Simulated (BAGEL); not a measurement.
**C2H5P (SMILES C=CP) at HF/aug-cc-pVDZ (density fitting with qzvpp-jkfit)**

Aim: the vertical singlet–triplet gap of C2H5P at HF/aug-cc-pVDZ (density fitting with qzvpp-jkfit), from 2 runs. 

Program for the calculation: BAGEL 1.2.2.

4 further runs of the same task are left out: 2 that didn't finish, 2 set aside as unsound or not needed.

**1. Starting point**

C2H5P has 8 atoms, charge 0, and is taken as a singlet. SMILES: `C=CP`. The shape is that of a GFN2-xTB optimisation. This is one conformer, not always the lowest.

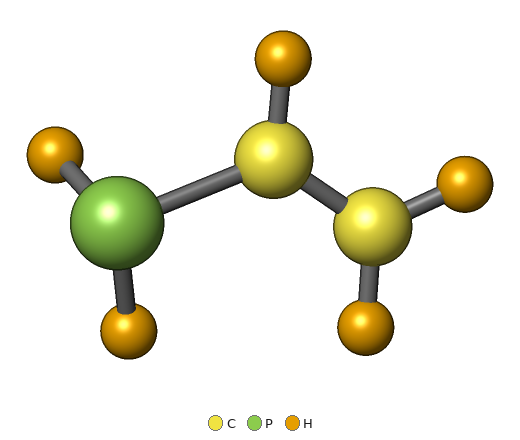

Viewed from a chosen angle; carbon yellow, phosphorus green, hydrogen amber.

**2. A single-point energy at HF/aug-cc-pVDZ (density fitting with qzvpp-jkfit)**

Input file hf.json:

```json
{ "bagel": [

{
  "title": "molecule",
  "basis": "aug-cc-pvdz.json",
  "df_basis": "qzvpp-jkfit",
  "angstrom": true,
  "geometry": [
    { "atom": "C", "xyz": [      -0.456890,       0.776760,      -0.845320 ] },
    { "atom": "C", "xyz": [      -0.293950,       0.341550,       0.393630 ] },
    { "atom": "P", "xyz": [       1.087320,      -0.688610,       0.969980 ] },
    { "atom": "H", "xyz": [       0.217390,       0.496990,      -1.639420 ] },
    { "atom": "H", "xyz": [      -1.271000,       1.429250,      -1.117350 ] },
    { "atom": "H", "xyz": [      -0.965880,       0.656190,       1.183590 ] },
    { "atom": "H", "xyz": [       1.393300,      -1.236320,      -0.274390 ] },
    { "atom": "H", "xyz": [       0.289710,      -1.775810,       1.329280 ] }
  ]
},

{
  "title": "hf"
},

{
  "title": "print",
  "file": "orbitals.molden",
  "orbitals": true
}

]}
```

The basis set aug-cc-pVDZ is read from a file made from the Basis Set Exchange's data (not shown).

On the command line:

```bash
$ BAGEL_NUM_THREADS=1 BAGEL hf.json > hf.out
```

Standard output:

```text
* using 1 threads per process

  ===============================================================
  ===============================================================

  *** Geometry ***

  { "atom" : "C", "xyz" : [     -0.863397,      1.467864,     -1.597423 ] },
  { "atom" : "C", "xyz" : [     -0.555485,      0.645436,      0.743853 ] },
  { "atom" : "P", "xyz" : [      2.054737,     -1.301284,      1.832997 ] },
  { "atom" : "H", "xyz" : [      0.410808,      0.939175,     -3.098055 ] },
  { "atom" : "H", "xyz" : [     -2.401842,      2.700891,     -2.111485 ] },
  { "atom" : "H", "xyz" : [     -1.825249,      1.240019,      2.236661 ] },
  { "atom" : "H", "xyz" : [      2.632955,     -2.336306,     -0.518522 ] },
  { "atom" : "H", "xyz" : [      0.547473,     -3.355795,      2.511975 ] },

  Number of auxiliary basis functions:      368

  Since a DF basis is specified, we compute 2- and 3-index integrals:
    o Being stored without compression. Storage requirement is 0.041 GB

  Number of basis functions:      118
  Number of electrons      :       32

    * METHOD: MOLECULE                             0.16

  *** RHF ***

  === Nuclear Repulsion ===
    96.9476076978

      * DIIS with orbital gradients will be used.

  === RHF iteration (aug-cc-pvdz.json) ===
      0       -419.09450048          0.01988477           0.06
      1       -419.28163036          0.01251345           0.06
      2       -419.35173474          0.00192236           0.06
      3       -419.35554199          0.00037786           0.05
      4       -419.35571619          0.00012523           0.05
      5       -419.35573606          0.00004308           0.05
      6       -419.35573824          0.00001591           0.06
      7       -419.35573850          0.00000656           0.05
      8       -419.35573854          0.00000244           0.05
      9       -419.35573854          0.00000050           0.05
     10       -419.35573854          0.00000020           0.05
     11       -419.35573854          0.00000006           0.06
     12       -419.35573854          0.00000002           0.05
     13       -419.35573854          0.00000001           0.06
    * SCF iteration converged.

    * Permanent dipole moment:
           (    0.322652,     0.032160,     0.239700) a.u.

    * METHOD: HF                                   0.89

    * METHOD: PRINT                                0.02

  ===============================================================
```

Run time: 1.2 s. Hardware: 1 thread of Arm Neoverse V2, shared host; peak memory 0.12 GiB.

**3. The triplet**

Input file job.json:

```json
{ "bagel" : [

{
  "title" : "molecule",
  "basis" : "aug-cc-pvdz.json",
  "df_basis" : "qzvpp-jkfit",
  "angstrom" : true,
  "geometry" : [
    { "atom" : "C", "xyz" : [      -0.456890,       0.776760,      -0.845320 ] },
    { "atom" : "C", "xyz" : [      -0.293950,       0.341550,       0.393630 ] },
    { "atom" : "P", "xyz" : [       1.087320,      -0.688610,       0.969980 ] },
    { "atom" : "H", "xyz" : [       0.217390,       0.496990,      -1.639420 ] },
    { "atom" : "H", "xyz" : [      -1.271000,       1.429250,      -1.117350 ] },
    { "atom" : "H", "xyz" : [      -0.965880,       0.656190,       1.183590 ] },
    { "atom" : "H", "xyz" : [       1.393300,      -1.236320,      -0.274390 ] },
    { "atom" : "H", "xyz" : [       0.289710,      -1.775810,       1.329280 ] }
  ]
},

{
  "title" : "uhf",
  "nopen" : 2
},

{
  "title" : "print",
  "file" : "orbitals.molden",
  "orbitals" : true
}

]}
```

The basis set aug-cc-pVDZ is read from a file made from the Basis Set Exchange's data (not shown).

On the command line:

```bash
$ BAGEL_NUM_THREADS=1 BAGEL job.json > job.out
```

Standard output:

```text
* using 1 threads per process

  ===============================================================
  ===============================================================

  *** Geometry ***

  { "atom" : "C", "xyz" : [     -0.863397,      1.467864,     -1.597423 ] },
  { "atom" : "C", "xyz" : [     -0.555485,      0.645436,      0.743853 ] },
  { "atom" : "P", "xyz" : [      2.054737,     -1.301284,      1.832997 ] },
  { "atom" : "H", "xyz" : [      0.410808,      0.939175,     -3.098055 ] },
  { "atom" : "H", "xyz" : [     -2.401842,      2.700891,     -2.111485 ] },
  { "atom" : "H", "xyz" : [     -1.825249,      1.240019,      2.236661 ] },
  { "atom" : "H", "xyz" : [      2.632955,     -2.336306,     -0.518522 ] },
  { "atom" : "H", "xyz" : [      0.547473,     -3.355795,      2.511975 ] },

  Number of auxiliary basis functions:      368

  Since a DF basis is specified, we compute 2- and 3-index integrals:
    o Being stored without compression. Storage requirement is 0.041 GB

  Number of basis functions:      118
  Number of electrons      :       32

    * METHOD: MOLECULE                             0.15

  *** Open-shell HF ***

  === Nuclear Repulsion ===
    96.9476076978

      * DIIS with orbital gradients will be used.

  === UHF iteration (aug-cc-pvdz.json) ===
      0       -418.75961400          0.04985780           0.11
      1       -418.67870595          0.06093195           0.12
      2       -418.73496288          0.05432863           0.11
      3       -419.18557846          0.00541074           0.11
      4       -419.20680980          0.00344739           0.11
      5       -419.22022717          0.00241821           0.12
      6       -419.22956810          0.00118946           0.12
      7       -419.23155629          0.00059656           0.11
      8       -419.23208096          0.00026141           0.12
      9       -419.23218263          0.00014657           0.11
     10       -419.23222844          0.00006670           0.12
     11       -419.23224129          0.00002793           0.12
     12       -419.23224413          0.00001010           0.12
     13       -419.23224467          0.00000473           0.12
     14       -419.23224484          0.00000242           0.12
     15       -419.23224490          0.00000114           0.12
     16       -419.23224492          0.00000060           0.12
     17       -419.23224492          0.00000037           0.12
     18       -419.23224492          0.00000020           0.12
     19       -419.23224492          0.00000010           0.12
     20       -419.23224492          0.00000005           0.11
     21       -419.23224492          0.00000003           0.12
     22       -419.23224492          0.00000001           0.12
     23       -419.23224492          0.00000001           0.12
    * SCF iteration converged.

    * S^2 (UHF) is 2.0253

    * Permanent dipole moment:
           (    0.335291,     0.014276,     0.155898) a.u.

    * METHOD: UHF                                  2.95

    * METHOD: PRINT                                0.02

  ===============================================================
```

It took 3.3 s on 1 thread of Arm Neoverse V2, shared host; peak memory 0.12 GiB.

**4. Summary of results**

Level: HF/aug-cc-pVDZ (density fitting with qzvpp-jkfit).

```
                                        quantity          value
                           singlet: total energy  -419.35574 Eh
                          singlet: dipole moment         1.02 D
                            singlet: HOMO energy       -9.35 eV
                            singlet: LUMO energy        0.98 eV
                          singlet: HOMO–LUMO gap       10.33 eV
                           triplet: total energy  -419.23224 Eh
                          triplet: dipole moment         0.94 D
                                   triplet: ⟨S²⟩          2.025
vertical energy of the triplet above the singlet       3.360 eV
```

**Reading.** At this shape the triplet lies 3.36 eV (324 kJ/mol) above the singlet.
